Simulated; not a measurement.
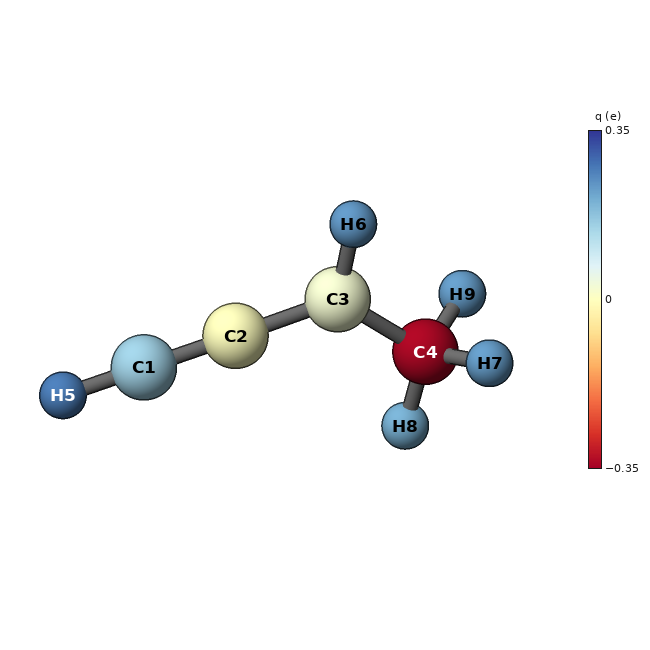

Atoms are coloured by their Mulliken charges. The species has charge +1 and is a spin singlet. Computed geometry: PBE0-D4/def2-TZVP optimisation. No frequency run is at hand to confirm it as a minimum. Method: RKS PBE0-D4/def2-TZVP.

Which atom carries the highest charge (most positive or least negative)?

H5 (0.27 e).

And the lowest?

C4 (−0.34 e).

List the Mulliken charges.

```csv
atom,value (e)
C1,0.15
C2,0.00
C3,0.02
C4,−0.34
H5,0.27
H6,0.23
H7,0.23
H8,0.20
H9,0.23
```

Mulliken values depend strongly on the basis set and can even reverse the polarity of a bond.

Time and hardware: the PBE0-D4/def2-TZVP run behind this (9 atoms in its input) took 22 s of wall time on 2 threads of Arm Neoverse V1. The host was shared, so the time is rough. The program was a development build.
